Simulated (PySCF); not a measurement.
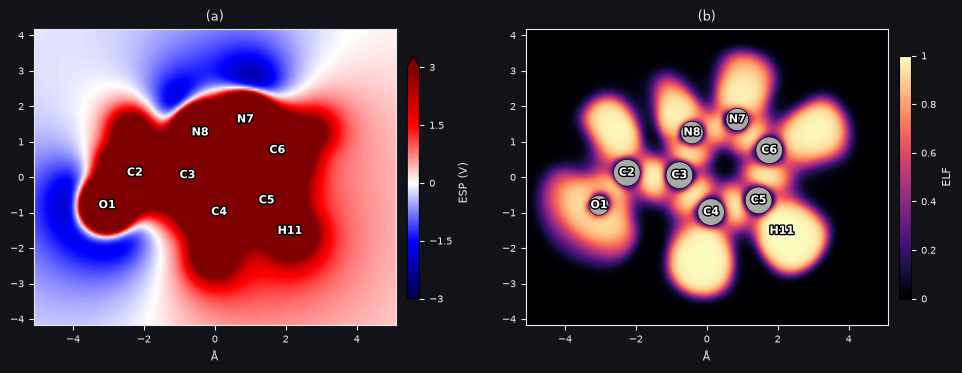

The picture shows: C$_{5}$H$_{4}$N$_{2}$O (SMILES O=Cc1cccnn1). (a) electrostatic potential; (b) electron localisation function on the plane of atoms C4, C5 and H11. Grey discs cover the atomic cores in the ELF map.

Geometry: GFN2-xTB, normal-mode sample at 1000 K.

Level of theory: wB97X-D/def2-SVPD, SCF density, gas phase (PySCF).

The calculation's input:

```
{"job": {"kind": "uv", "xc": "wB97X-D", "basis": "def2-SVPD", "nstates": 5, "ntriplets": 2}, "charge": 0, "multiplicity": 1}
O      2.919350     0.988365    -0.243720
C      2.193301     0.139402     0.227760
C      0.692567     0.127802     0.179175
C     -0.200922     0.684859    -0.702032
C     -1.507965     0.249414    -0.621133
C     -1.743479    -0.875417     0.260151
N     -0.869919    -1.219455     1.114870
N      0.378321    -0.783028     0.983566
H      2.395557    -0.894560     0.790042
H     -0.145633     1.736613    -1.237160
H     -2.180673     0.770929    -1.294187
H     -2.612828    -1.730991     0.123423
```

Run with:

```sh
OMP_NUM_THREADS=1 python probes_run.py task.json out
```

**Interpret the plot.**

The plane passes through O, C, N and H nuclei.
C–O (1.21 Å): the ELF peaks at about 0.85 between the atoms: a short, multiple covalent bond.
C–N (1.26 Å): the ELF peaks at about 0.90 between the atoms: a multiple bond.
N–N (1.33 Å): the ELF peaks at about 0.90 between the atoms, as expected for localised, covalent bonding.
C–C (1.37 Å): the ELF peaks at about 0.95 between the atoms (localised, covalent bonding).
C–H (1.09 Å): the ELF climbs to about 1 towards the hydrogen, as it does in any bond to H (an ordinary covalent bond to hydrogen).
The ELF also peaks beside O1, N8 and N7, away from the bonds: lone-pair regions.
Outside the dense part of the molecule the potential is most negative (−2.2 V) near N7.

Timing: the TDDFT wB97X-D/def2-SVPD run behind this (12 atoms in its input) needed 26 s of wall time on one thread of Arm Neoverse V2, with a peak memory of 0.83 GiB. The host was shared with other jobs.
